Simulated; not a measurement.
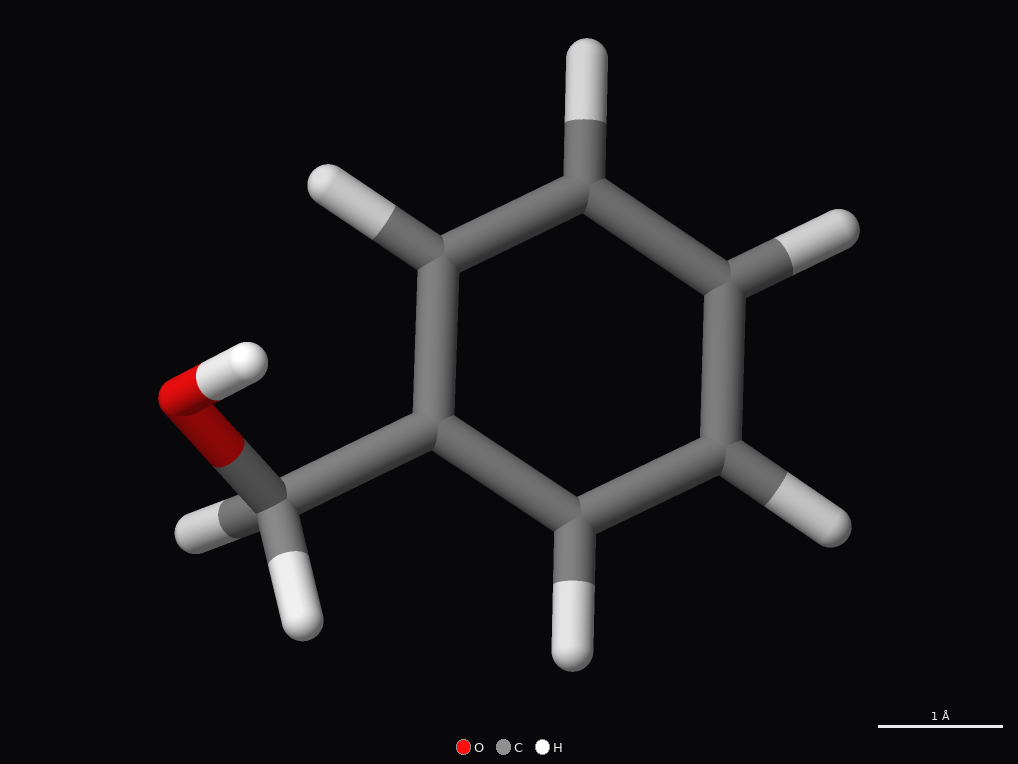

The structure as it stands in the input.

The calculation was set up as follows.

```yaml
crystal:
  periodic: [false, false, false]
  atoms:
    - {symbol: O, position_ang: [2.348681, -1.512517, 0.681373]}
    - {symbol: C, position_ang: [1.163623, -1.080478, 1.312145]}
    - {symbol: C, position_ang: [0.266267, -0.264327, 0.422043]}
    - {symbol: C, position_ang: [0.806804, 0.626628, -0.500349]}
    - {symbol: C, position_ang: [-0.020644, 1.393544, -1.304958]}
    - {symbol: C, position_ang: [-1.399784, 1.285020, -1.193576]}
    - {symbol: C, position_ang: [-1.946189, 0.399548, -0.277271]}
    - {symbol: C, position_ang: [-1.115812, -0.372851, 0.521228]}
    - {symbol: H, position_ang: [2.102724, -1.997495, -0.111462]}
    - {symbol: H, position_ang: [0.596434, -1.927439, 1.721450]}
    - {symbol: H, position_ang: [1.493020, -0.476880, 2.163583]}
    - {symbol: H, position_ang: [1.884698, 0.707279, -0.585611]}
    - {symbol: H, position_ang: [0.412520, 2.083028, -2.020933]}
    - {symbol: H, position_ang: [-2.046331, 1.885506, -1.823127]}
    - {symbol: H, position_ang: [-3.022464, 0.302783, -0.189693]}
    - {symbol: H, position_ang: [-1.546646, -1.074147, 1.229359]}
basis:
  gaussian: {orbitals: "6-31G*"}
hamiltonian: {xc: {name: r2SCAN}, dispersion: d4}
md: {timestep: 1 fs, n_steps: 20, ensemble: nvt_nose_hoover, temperature: 1000, initial_velocities: maxwell_boltzmann, seed: 510}
```

Command:

```sh
dft run in.yaml --threads 2 --pin off --events-out ev --progress --plain --max-ram 32768MiB --backend cpu
```

What the program printed (its end):

```
mean field -9429.51216743 eV, -346.5281806003 hartree, gradient 1.3e-5 eV, S^2 0.000000; 1 other end points of the search recorded, 0 dependent functions left out
the calculation of the forces begins
reference -9429.51217554 eV, -346.5281808981 hartree; 29, 29 occupied and 107, 107 virtual orbitals, 1632 factors
md step    20: t =    20.00 fs  T =   541.3 K  F+E_penalty+E_count = -9429.62105086 eV  E_kin = 0.979512 eV  conserved = -9428.65767307 eV  (50 SCF iters, 3 dispersion substeps)
Total energy: -9429.62105896 eV, -346.5321822902 hartree
Atom 0 at     2.357841    -1.567301     0.684711 Å, force     1.819049     4.681564     3.032090 eV/Å
Atom 1 at     1.192654    -1.092291     1.289610 Å, force    -1.589379     0.912257     0.157186 eV/Å
Atom 2 at     0.242730    -0.227384     0.353542 Å, force     1.754008    -1.237283     1.981710 eV/Å
Atom 3 at     0.853996     0.748607    -0.433126 Å, force    -0.835054    -1.310888    -0.750571 eV/Å
Atom 4 at    -0.013484     1.368303    -1.337361 Å, force    -0.374449     1.360991     0.114610 eV/Å
Atom 5 at    -1.415713     1.243119    -1.199842 Å, force    -1.160060     1.068887    -1.812082 eV/Å
Atom 6 at    -1.989859     0.432342    -0.231062 Å, force     0.133434    -0.686158    -0.242972 eV/Å
Atom 7 at    -1.127350    -0.381316     0.493612 Å, force     0.488920     0.149309     0.359643 eV/Å
Atom 8 at     2.144433    -2.280701     0.205340 Å, force    -1.392419    -4.367908    -3.067375 eV/Å
Atom 9 at     0.667583    -1.889608     1.821209 Å, force    -0.664626    -0.632370    -0.558013 eV/Å
Atom 10 at     1.397816    -0.486393     2.182668 Å, force     0.935807     0.491612    -0.389483 eV/Å
Atom 11 at     1.945123     0.702639    -0.437962 Å, force    -0.121887     0.627463    -0.330301 eV/Å
Atom 12 at     0.323525     2.127512    -2.048524 Å, force     0.226545    -0.301941    -0.052897 eV/Å
Atom 13 at    -2.143187     1.763001    -1.963758 Å, force     1.648433    -0.752133     1.531548 eV/Å
Atom 14 at    -3.062436     0.308509    -0.141556 Å, force    -0.186775     0.151513    -0.011632 eV/Å
Atom 15 at    -1.409754    -1.115559     1.236130 Å, force    -0.681548    -0.154915     0.038538 eV/Å
Dipole moment:    -0.232454    -0.199201    -0.028364 e Å
```

Self-consistency was reached.

Time and hardware: the calculation behind this (16 atoms in its input) took 94 s (wall time) on 2 threads of AMD EPYC 7R13. The host was shared, so the time is rough. The program was a development build.
